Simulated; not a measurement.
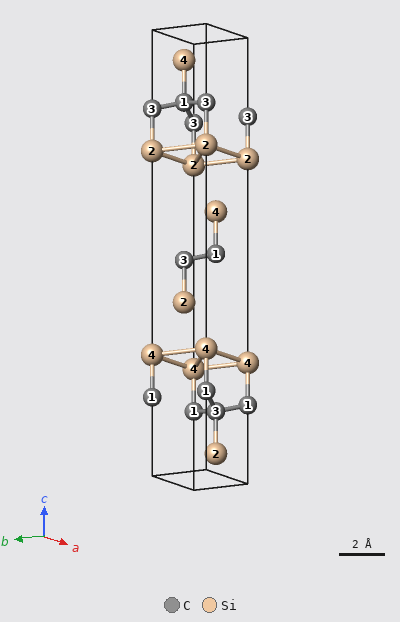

The structure as given in the input (ball-and-stick view of the cell 3 times as large as that of the calculation, set on its symmetry axes, seen at an oblique angle; atoms are numbered from 1 in the order of the input). An atom can appear more than once, as a periodic image.

## SiC: single-point calculation

- system: SiC (R-3m, 4 atoms in the cell)
- method: DFT, PBE, plane waves, PAW, no spin polarisation

The structure was built on a prototype by a generator. The geometry comes from this level: r2SCAN. It belongs to a series of runs on one base structure; here: basis.xc_grid = 3. Figures and captions count atoms from 1; the log counts them from 0 in places.

Input
```yaml
crystal:
  lattice:
    - [1.2669330388, 0.731464131, 7.1782539203]
    - [-1.2669330388, 0.731464131, 7.1782539203]
    - [0.0, -1.4629282619, 7.1782539203]
  atoms:
    - { symbol: C, position: [0.1767202019, 0.1767202019, 0.1767202019] }
    - { symbol: Si, position: [0.7286037273, 0.7286037273, 0.7286037273] }
    - { symbol: C, position: [0.8232797981, 0.8232797981, 0.8232797981] }
    - { symbol: Si, position: [0.2713962727, 0.2713962727, 0.2713962727] }
kpoints:
  mp_grid: { grid: [8, 8, 8] }
hamiltonian:
  xc: pbe
scf:
  occupations: { method: fermi_dirac, width: 0.02 }
  n_extra_bands: 5
output:
  forces: true
  stress: true
  eigenvalues: true
basis:
  xc_grid: 3
```

Command:
```bash
dft run input.yaml --threads 4 --pin off --max-ram 3686MiB --backend cpu --events-out ev --progress --plain --runs-dir out
```

Log
```
basis.fft_grid_basis auto: the FFT boxes are laid along the combinations [[1, 0, -1], [0, 1, -1], [0, 0, 1]] of the cell's own vectors, 2.534, 2.534 and 7.326 Å long. The dense box has 18×18×50 points. Along the cell's own vectors, as sized, it would have 50×50×50, 7.72 times as many. Of the 12 symmetry operations that the crystal satisfies within crystal.symmetry.tolerance (time reversal apart; of a slab, those that keep its plane) the dense box along the cell's own vectors carries 12, and the one as laid loses 8 of those. basis.fft_grid_basis: typed keeps the cell's own vectors: state it where this run's energies or levels are differenced outside the engine with another run's, or held beside a run that keeps those vectors.
scf.n_extra_bands = 5 over 8 filled bands (N_el = 16.0): the run solves 13 bands
Engine: dft, aarch64-unknown-linux-gnu
Pseudopotentials: kind: paw
Pseudopotential: C, paw, valence charge 4, recommended cutoff 420 eV (normal), C.paw
Pseudopotential: Si, paw, valence charge 4, recommended cutoff 420 eV (normal), Si.paw
Functional definition: PBE
  parameter kappa = 0.804
  parameter beta = 0.06672455060314922
  exchange = pbe_x(kappa = kappa, mu = beta*pi^2/3)
  correlation = pbe_c(beta = beta)
Crystal: 4 atoms, lattice volume = 39.913 Å³
Basis set: ecut = 420 eV, 767 PW (Γ), FFT grids on a1−a3, a2−a3, a3, exchange–correlation on 54×54×150 points (27 copies of the dense FFT grid, shifted against one another)
Bands: 13, of which v1, the nominal top of the filled ones, is band 8 counted from 1 (7 counted from 0)
Symmetry: 12 space group operations
Space group: R-3m (ITA 166), of the structure as read, at distance tolerance 3.4e-5 Å
k-points: 65 of 512
Non-local potential: C, projectors of the file, l = 0: 2, l = 1: 2, l = 2: 1
Non-local potential: Si, projectors of the file, l = 0: 2, l = 1: 2, l = 2: 2
PAW form: soft (Blöchl's): semilocal exchange-correlation on the pseudo side does not see the compensation charge
PAW one-centre angular grid: C, 110 points (default); XC on 64 Gauss nodes
PAW one-centre angular grid: Si, 110 points (default); XC on 64 Gauss nodes
Initial density: superposition of atomic densities (neutral atoms: chi_scale 0, normalization atom), corrected by the library's trained network
Initial wavefunctions: pseudopotential atomic-orbital guess
Functional: x = pbe(κ = 0.804, μ = 0.2195149727645171), c = pbe(β = 0.06672455060314922)
SCF iter   1: F=—  HF=-1771.630793 eV  |F-HF|=—  |Δ(HF+E_count)|=         —  Δρ=5.42e-3  dr2=8.34e-3  ethr=1.77e-3  ⟨swp⟩=6.4  Hψ=5825  notcnv=0
preconditioner: auto → none  [insulator: Δε(μ)=0.079 eV  Ē_g=12.163 eV  σ=0.020 eV  W_gap=0.69  n_scr=4 (ndim 8)  ℏωp=23.5 eV  f_vac=0.000  D(μ)=0.69/eV (n_scr^D=4)  ε∞_Penn≈4.7]
SCF iter   2: F=—  HF=-1771.630317 eV  |F-HF|=—  |Δ(HF+E_count)|=   4.76e-4  Δρ=2.60e-3  dr2=2.84e-3  ethr=5.22e-5  ⟨swp⟩=2.4  Hψ=1771  notcnv=0  defer=46
SCF iter   3: F=—  HF=-1771.630245 eV  |F-HF|=—  |Δ(HF+E_count)|=   7.24e-5  Δρ=1.15e-3  dr2=7.22e-4  ethr=1.78e-5  ⟨swp⟩=2.0  Hψ=1192  notcnv=0  defer=46
SCF iter   4: F=—  HF=-1771.630166 eV  |F-HF|=—  |Δ(HF+E_count)|=   7.88e-5  Δρ=1.69e-4  dr2=5.34e-6  ethr=4.51e-6  ⟨swp⟩=2.1  Hψ=1013  notcnv=0  defer=46
SCF iter   5: F=—  HF=-1771.630168 eV  |F-HF|=—  |Δ(HF+E_count)|=   1.68e-6  Δρ=2.74e-5  dr2=4.82e-7  ethr=3.34e-8  ⟨swp⟩=2.3  Hψ=1288  notcnv=0  defer=46
SCF iter   6: F=-1771.630167 eV  HF=-1771.630167 eV  |F-HF|=3.67e-9  |Δ(HF+E_count)|=   8.56e-8  Δρ=7.08e-6  dr2=1.55e-8  ethr=6.25e-10  ⟨swp⟩=7.8  Hψ=4326  notcnv=0
SCF 1 converged in 6 iterations: F = -1771.630167 eV  dr2 = 1.55e-8
  greatest PAW one-centre occupation: 0.648 electrons in one spin orbital (limit 2), on the C atom at site 2 (counted from 0), in its partial waves of l = 0
```

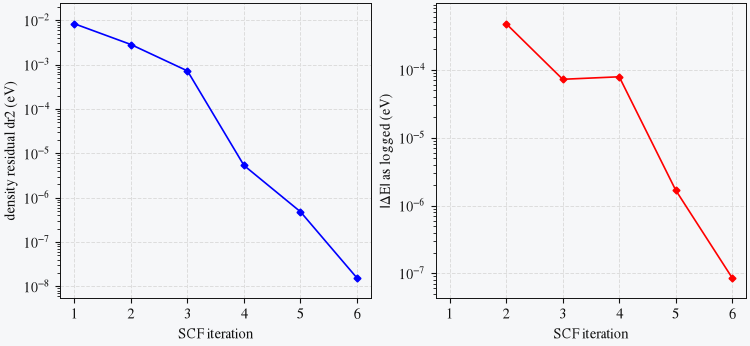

Convergence of the self-consistent field: density residual dr2 and size of the energy change against the SCF iteration. The residual falls at every step.

```
SCF converged after 6 iterations
Free energy (F): -1771.630167 eV
Harris-Foulkes:  -1771.630167 eV  (|F-HF|=3.67e-9)
Internal energy: -1771.629312 eV  (E = F + TS)
E sigma→0 (E₀):  -1771.629740 eV
Entropy (-TS):   -0.000856 eV (-0.214 meV/atom)
Fermi energy:    11.519900 eV
--- Per-component energies (eV) ---
  E_band       = 65.581391
  E_kinetic    = 266.863939
  E_local      = -398.772513  (includes V_loc(G=0)·N_el)
  E_nonlocal   = 104.220653
  E_hartree    = 163.755234
  E_xc         = -209.598090
  E_vxc        = -216.897482  (∫ρ·V_xc dr)
  E_paw        = -1223.108677  (= ΣΔE_a)
  E_vpaw       = -17.344884  (= ΣTr[D̂ρ^β])
  E_aug_tail   = 0.000030  (compensation charges beyond the density's cutoff)
  E_ewald      = -474.989887
  E_smearing   = -0.000856  (= −TS)
  E_closure    = 0.000000  (closes the sum)
  Σ components = -1771.630167   (vs F -1771.630167, Δ=0.00e0)
--- Forces (eV/Å), atoms counted from 1 ---
  atom   1  C      0.00000000    -0.00000000    -0.26785013
  atom   2  Si     0.00000000    -0.00000000    -0.27531734
  atom   3  C      0.00000000     0.00000000     0.26785013
  atom   4  Si    -0.00000000     0.00000000     0.27531734
  max |Σ_I F_I| component: 5.55e-17 eV/Å
--- Stress (GPa, compression-positive) ---
        5.591611       0.000000       0.000000
        0.000000       5.591611      -0.000000
        0.000000      -0.000000      -1.247686
  P = ⅓ Tr σ = 3.3118 GPa (33.118 kbar)
--- Band table (eV; the first three rows and the last of 65) ---
  k-point 0: bands = ["-7.9976", "-1.8420", "-1.7169", "4.6387", "6.6255", "9.3587", "9.3587", "16.1355", "16.9134", "18.3805", "18.3805", "20.9571", "24.4260"]
  k-point 1: bands = ["-7.6220", "-1.4932", "-1.1454", "4.9587", "7.0966", "7.7807", "8.6793", "15.3562", "17.2476", "18.5724", "19.3651", "19.7927", "21.0921"]
  k-point 2: bands = ["-6.5065", "-0.2790", "0.3777", "4.5416", "5.9010", "7.4355", "8.4087", "12.8861", "14.6824", "17.2457", "17.9501", "18.6644", "19.4831"]
  k-point 64: bands = ["-7.9851", "-2.7941", "0.2694", "2.0527", "9.3577", "9.3577", "10.9158", "11.0110", "18.3760", "18.3760", "19.9494", "20.6082", "24.6283"]
```

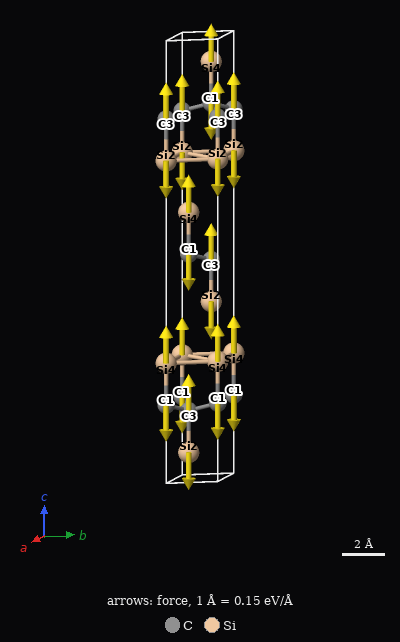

Forces on the atoms as yellow arrows (ball-and-stick view of the cell 3 times as large as that of the calculation, set on its symmetry axes, seen slightly off an axis; atoms are numbered from 1 in the order of the input). The largest act on Si2, Si4 (0.28 eV/Å); C1, C3 (0.27 eV/Å). The geometry is not a stationary point of this energy.

Summary

```json
{"quantity": "outcome", "value": "converged"}
{"quantity": "space group (tolerance 0.01 Å)", "value": "R-3m (166)"}
{"quantity": "electrons treated", "value": "16"}
{"quantity": "free energy", "value": "−1771.6302 eV"}
{"quantity": "Fermi energy", "value": "11.520 eV"}
{"quantity": "band gap", "value": "none (metallic)"}
{"quantity": "pressure", "value": "3.31 GPa"}
{"quantity": "largest force (length of the vector)", "value": "0.275 eV/Å"}
{"quantity": "hardware", "value": "4 threads of Arm Neoverse N1, 54 GiB of memory available, shared host"}
{"quantity": "wall time", "value": "1.3 s (CPU time 4.2 s)"}
{"quantity": "peak memory", "value": "0.34 GiB"}
```

Settings chosen away from the usual ones: basis.xc_grid = 3.
